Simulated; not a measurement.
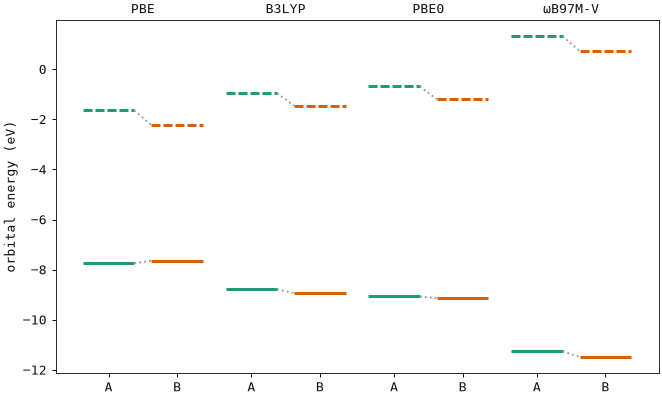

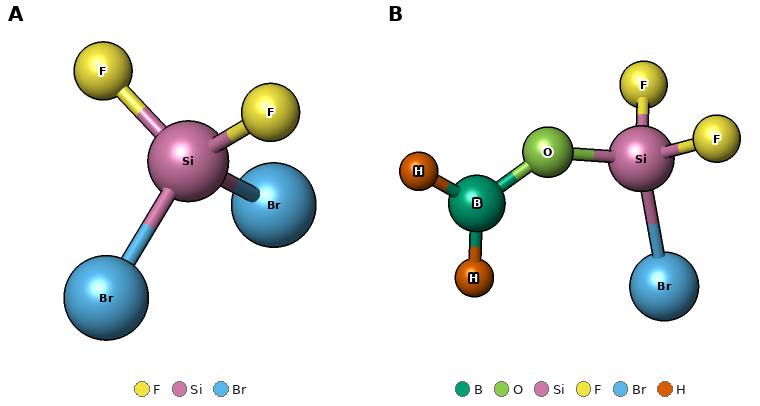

One change: A, SiBr₂F₂ (SMILES F[Si](F)(Br)Br), becomes B, BSiH₂OBrF₂ (SMILES BO[Si](F)(F)Br). Br on Si is replaced by BH₂O (bound through O). HOMO (solid) and LUMO (dashed) computed in def2-TZVPP at PBE0-D4/def2-TZVP geometries, both minima by their frequencies, gas phase. Empty levels above zero depend strongly on the basis.

What does the change do to HOMO and LUMO?

Answer. PBE: the HOMO rises by 0.11 eV, the LUMO falls by 0.59 eV, and the separation goes from 6.10 to 5.41 eV. B3LYP: the HOMO falls by 0.15 eV, the LUMO falls by 0.50 eV, and the separation goes from 7.83 to 7.48 eV. PBE0: the HOMO falls by 0.07 eV, the LUMO falls by 0.52 eV, and the separation goes from 8.38 to 7.93 eV. ωB97M-V: the HOMO falls by 0.23 eV, the LUMO falls by 0.60 eV, and the separation goes from 12.57 to 12.21 eV.

Do the functionals agree on the effect?

Answer. Not on every direction; the HOMO shift lies between −0.23 and 0.11 eV and the LUMO shift between −0.60 and −0.50 eV, while the separations themselves differ by up to 6.8 eV between functionals.

Note: one conformer of each flexible molecule.
